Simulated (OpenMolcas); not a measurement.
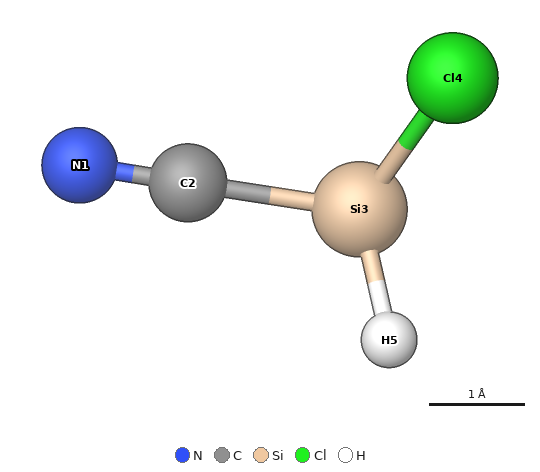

**Figure 1.** The structure as given in the input (ball-and-stick view, seen at a tilt; atoms are numbered from 1 in the order of the input). Bond lengths as drawn: Cl–Si 2.03 Å, C–N 1.15 Å, C–Si 1.83 Å and H–Si 1.48 Å.

CHClNSi: excited-state calculation (part 1 of 3)

The run: excited-state calculation of CHClNSi, multiplicity 2, SMILES N#C[SiH]Cl. Method and program: MC-PDFT (tPBE)/ANO-L-VDZP (OpenMolcas 26.06).

The geometry comes from this level: PBE0-D4/def2-TZVP.

## Output
```
--- Start Module: gateway ---

                                              &GATEWAY

                       available to each process: 1.9 GB of memory, 1 thread

++    Symmetry information:
      ---------------------

                    Character Table for C1

                             E
                    a        1  x, y, xy, Rz, z, xz, Ry, yz, Rx, I
--

++    Basis set information:
      ----------------------

      Basis set label: N.ANO-L...3S2P1D.

      Electronic valence basis set:
      ------------------
      Associated Effective Charge   7.000000 au
      Associated Actual Charge      7.000000 au
      Nuclear Model: Point charge

      Shell  nPrim  nBasis  Cartesian Spherical Contaminant
         s      14       3        X
         p       9       2        X
         d       4       1                 X

      Basis set label: C.ANO-L...3S2P1D.

      Electronic valence basis set:
      ------------------
      Associated Effective Charge   6.000000 au
      Associated Actual Charge      6.000000 au
      Nuclear Model: Point charge

      Shell  nPrim  nBasis  Cartesian Spherical Contaminant
         s      14       3        X
         p       9       2        X
         d       4       1                 X

      Basis set label: SI.ANO-L...4S3P1D.

      Electronic valence basis set:
      ------------------
      Associated Effective Charge  14.000000 au
      Associated Actual Charge     14.000000 au
      Nuclear Model: Point charge

      Shell  nPrim  nBasis  Cartesian Spherical Contaminant
         s      17       4        X
         p      12       3        X
         d       5       1                 X

      Basis set label: CL.ANO-L...4S3P1D.

      Electronic valence basis set:
      ------------------
      Associated Effective Charge  17.000000 au
      Associated Actual Charge     17.000000 au
      Nuclear Model: Point charge

      Shell  nPrim  nBasis  Cartesian Spherical Contaminant
         s      17       4        X
         p      12       3        X
         d       5       1                 X

      Basis set label: H.ANO-L...2S1P.

      Electronic valence basis set:
      ------------------
      Associated Effective Charge   1.000000 au
      Associated Actual Charge      1.000000 au
      Nuclear Model: Point charge

      Shell  nPrim  nBasis  Cartesian Spherical Contaminant
         s       8       2        X
         p       4       1        X
--

++    Molecular structure info:
      -------------------------

                    ************************************************
                    **** Cartesian Coordinates / bohr, angstrom ****
                    ************************************************

     Center  Label                x              y              z                     x              y              z
        1      N1              -2.589303       0.246609      -3.453474             -1.370200       0.130500      -1.827500
        2      C2              -1.428822       0.014173      -1.621385             -0.756100       0.007500      -0.858000
        3      SI3              0.199177      -0.586004       1.379500              0.105400      -0.310100       0.730000
        4      CL4              3.855230      -1.532001       0.655735              2.040100      -0.810700       0.347000
        5      H5               0.058015       1.717761       2.961390              0.030700       0.909000       1.567100

                    ***************************************
                    *    InterNuclear Distances / bohr    *
                    ***************************************

               1 N1            2 C2            3 SI3           4 CL4           5 H5
    1 N1       0.000000
    2 C2       2.181122        0.000000
    3 SI3      5.641499        3.466396        0.000000
    4 CL4      7.847360        5.957947        3.845188        0.000000
    5 H5       7.093875        5.110256        2.798149        5.504166        0.000000

                    *******************************************
                    *    InterNuclear Distances / angstrom    *
                    *******************************************

               1 N1            2 C2            3 SI3           4 CL4           5 H5
    1 N1       0.000000
    2 C2       1.154200        0.000000
    3 SI3      2.985353        1.834338        0.000000
    4 CL4      4.152644        3.152810        2.034786        0.000000
    5 H5       3.753917        2.704231        1.480716        2.912679        0.000000
--

            Nuclear Potential Energy            165.29269305 au

--- Stop Module: gateway /rc=_RC_ALL_IS_WELL_ ---

--- Start Module: seward ---

                                              &SEWARD

                       available to each process: 1.9 GB of memory, 1 thread

               SEWARD will generate:
                  Multipole Moment integrals up to order  2
                  Kinetic Energy integrals
                  Nuclear Attraction integrals (point charge)
                  One-Electron Hamiltonian integrals
                  Velocity integrals
                  Orbital angular momentum around (  0.9676  -0.7183  -0.0368 )
                  Velocity quadrupole around (  0.9676  -0.7183  -0.0368 )
                  RI decomposed two-electron repulsion integrals stored Cholesky style
                   - acCD auxiliary basis
                   - CD Threshold:   1.00E-04

                   Integrals are discarded if absolute value <: 1.00E-14
                   Integral cutoff threshold is set to       <: 1.00E-16

            Nuclear Potential Energy            165.29269305 au

      Basis set specifications :
      Symmetry species         a
      Basis functions           69

--- Stop Module: seward /rc=_RC_ALL_IS_WELL_ ---
--- Module seward spent 1 second ---

--- Start Module: rasscf ---

                                              &RASSCF

                       available to each process: 1.9 GB of memory, 1 thread

      Header of the ONEINT file:
      --------------------------

      OrdInt status: non-squared

      Cartesian coordinates in angstrom:
      -----------------------------------------------------
      No.  Label        X            Y            Z
      -----------------------------------------------------
       1   N1        -1.37020000   0.13050000  -1.82750000
       2   C2        -0.75610000   0.00750000  -0.85800000
       3   SI3        0.10540000  -0.31010000   0.73000000
       4   CL4        2.04010000  -0.81070000   0.34700000
       5   H5         0.03070000   0.90900000   1.56710000
      -----------------------------------------------------
      Nuclear repulsion energy =  165.29269305

++    Wave function specifications:
      -----------------------------

      Number of closed shell electrons          42
      Number of electrons in active shells       3
      Max number of holes in RAS1 space          0
      Max nr of electrons in RAS3 space          0
      Number of inactive orbitals               21
      Number of active orbitals                  3
      Number of secondary orbitals              45
      Spin quantum number                      0.5
      State symmetry                             1
--

++    Orbital specifications:
      -----------------------

      Symmetry species                           1
                                                 a
      Frozen orbitals                            0
      Inactive orbitals                         21
      Active orbitals                            3
      RAS1 orbitals                              0
      RAS2 orbitals                              3
      RAS3 orbitals                              0
      Secondary orbitals                        45
      Deleted orbitals                           0
      Number of basis functions                 69
--

++    CI expansion specifications:
      ----------------------------

      Number of CSFs                             8
      Number of determinants                     9
      Number of root(s) required                 5
      Root chosen for geometry opt.              5
      CI roots used                              1     2     3     4     5
      weights                                0.200 0.200 0.200 0.200 0.200
      highest root included in the CI            5
      max. size of the explicit Hamiltonian      8
--

++    Optimization specifications:
      ----------------------------

      RASSCF algorithm: LK RI/DF
      Maximum number of macro iterations       200
      Maximum number of SX iterations          100
      Threshold for RASSCF energy            1.000E-08
      Threshold for max MO rotation          1.000E-01
      Threshold for max BLB element          1.000E-04
      Level shift parameter                  5.000E-01
      Make Quasi-Newton update
--

      The MO-coefficients are taken from the file:
      step2.RasOrb
      Title: RASSCF average (pseudo-natural) orbitals

      Total molecular charge    0.00

      ************************************************************************************************************************
      *                                            Wave function control section                                             *
      ************************************************************************************************************************

                                         RASSCF iterations: Energy and convergence statistics
                                         ----------------------------------------------------

          iter iter root      energy       change     param      element    value   shift minimum  type update hh:mm:ss
 Nr of preliminary CI iterations:   1
        1   1    3    0  -841.17816376    0.00E+00  -2.53E-05   24  25 1  7.93E-06   0.32   0.00    SX    NO    0:00:00
        2   1    3    0  -841.17816377   -9.42E-10  -2.14E-05   24  25 1  6.69E-06   0.32   0.00    SX    NO    0:00:00
        3   1    2    0  -841.17816377   -4.61E-10  -1.81E-05   24  25 1  5.67E-06   0.32   0.00    SX    NO    0:00:00
        4   1    2    0  -841.17816377   -2.76E-10  -1.54E-05   24  25 1  4.81E-06   0.32   0.00    SX    NO    0:00:00
      Convergence after  4 iterations
        5   1    2    0  -841.17816377   -1.76E-10  -1.54E-05   24  25 1  4.10E-06   0.32   0.00    SX    NO    0:00:00

 =======================================================================

           Do_Rotate.txt is found in scratch directory.
           Following properties are for XMS intermediate states.

 =======================================================================

      ************************************************************************************************************************
                                                      Wave function printout:
                       occupation of active orbitals, and spin coupling of open shells (u,d: Spin up or down)
      ************************************************************************************************************************

      Note: transformation to natural orbitals
      has been made, which may change the order of the CSFs.

      printout of CI-coefficients larger than  0.05 for root  1
      energy=    -841.372310
      conf/sym  111     Coeff  Weight
             1  2u0   0.99569 0.99139
             2  u20   0.09005 0.00811

      printout of CI-coefficients larger than  0.05 for root  2
      energy=    -841.143446
      conf/sym  111     Coeff  Weight
             3  20u   0.98853 0.97719
             4  udu   0.12985 0.01686
             7  u02  -0.06383 0.00407

      printout of CI-coefficients larger than  0.05 for root  3
      energy=    -841.142867
      conf/sym  111     Coeff  Weight
             1  2u0   0.09083 0.00825
             2  u20  -0.99309 0.98623
             7  u02   0.05944 0.00353

      printout of CI-coefficients larger than  0.05 for root  4
      energy=    -841.121484
      conf/sym  111     Coeff  Weight
             4  udu  -0.16292 0.02654
             6  uud  -0.98603 0.97225

      printout of CI-coefficients larger than  0.05 for root  5
      energy=    -841.110712
      conf/sym  111     Coeff  Weight
             3  20u   0.12540 0.01572
             4  udu  -0.97677 0.95408
             6  uud   0.16264 0.02645
             7  u02  -0.05677 0.00322

      Natural orbitals and occupation numbers for root  1
      sym 1:   1.999212   1.000017   0.000771

      Natural orbitals and occupation numbers for root  2
      sym 1:   1.996568   0.004538   0.998893

      Natural orbitals and occupation numbers for root  3
      sym 1:   1.000728   1.991212   0.008060

      Natural orbitals and occupation numbers for root  4
      sym 1:   1.047099   0.997105   0.955796

      Natural orbitals and occupation numbers for root  5
      sym 1:   1.172494   0.819485   1.008021

      ************************************************************************************************************************
      *                                                    Final results                                                     *
      ************************************************************************************************************************

++    Final optimization conditions:
      ------------------------------

      Average CI energy                            -841.17816377
      RASSCF energy for state  5                   -841.11071163
      Super-CI energy                                -0.00000000
      RASSCF energy change                           -0.00000000
      Max change in MO coefficients               1.357E-05
      Max non-diagonal density matrix element    -1.538E-05
      Maximum BLB matrix element                  4.103E-06
      (orbital pair  24,  25 in symmetry   1)
      Norm of electronic gradient            1.183E-01
--

      Final state energy(ies):
      ------------------------

::    RASSCF root number  1 Total energy:   -841.37230955
::    RASSCF root number  2 Total energy:   -841.14344618
::    RASSCF root number  3 Total energy:   -841.14286746
::    RASSCF root number  4 Total energy:   -841.12148401
::    RASSCF root number  5 Total energy:   -841.11071163
      Von Neumann Entropy (Root   1) =  0.50494

      Mulliken population analysis for root number:  1
      -----------------------------------------------

++    Molecular charges:
      ------------------

      Mulliken charges per centre
      ---------------------------

                N1      C2      SI3     CL4     H5
      Total    7.2365  6.0417 13.5456 17.1829  0.9934

      N-E     -0.2365 -0.0417  0.4544 -0.1829  0.0066

      Total electronic charge=   45.000000

      Total            charge=   -0.000000
--

      Expectation values of various properties for root number:  1
      -----------------------------------------------------------

++    Molecular properties:
      ---------------------
```

Timing: the OpenMolcas run behind this (5 atoms in its input) took 7.5 s on one thread of Arm Neoverse V2. Launch command: `pymolcas step5.input > step5.log`. The host was shared with other jobs.
